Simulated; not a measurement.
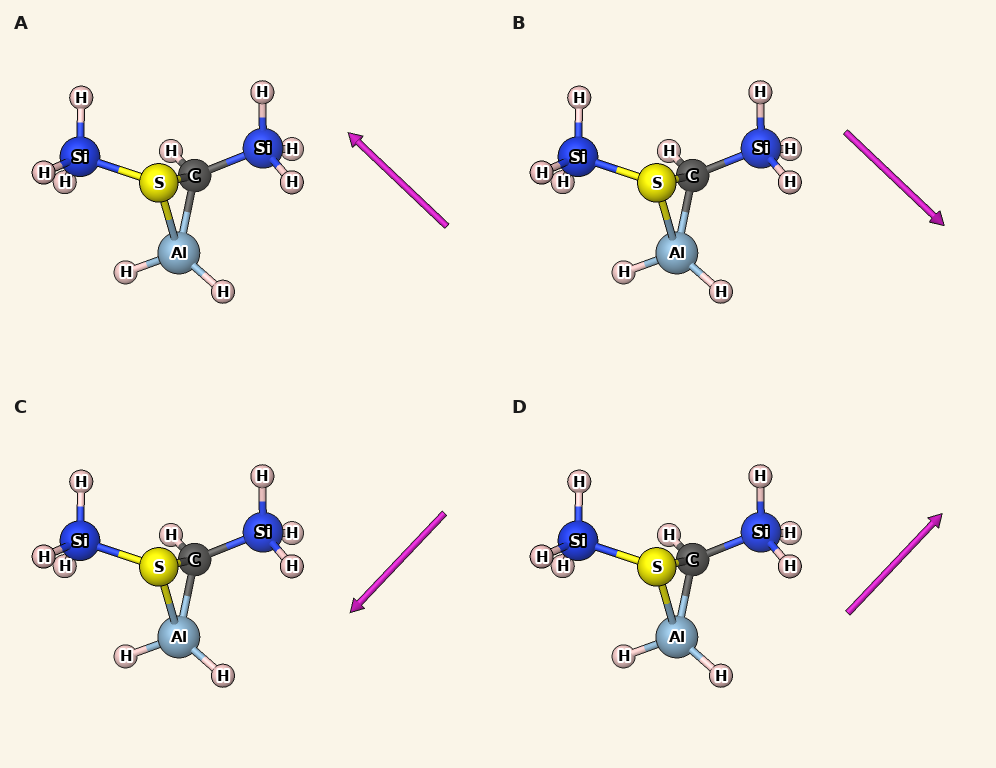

The same molecule four times, each with an arrow. The computed structure is the end point of a PBE0-D4/def2-TZVP optimisation. No frequency run is at hand to confirm it as a minimum. Level of theory: RKS B3LYP-D4/def2-TZVPP.

Which arrow points along the dipole moment, from the negative to the positive end?

A. The dipole moment is 2.19 D.

Timing: the B3LYP-D4/def2-TZVPP single point behind this (14 atoms in its input) took 10 s on 4 threads of Arm Neoverse V2. The host was shared with other jobs. The program was a development build.
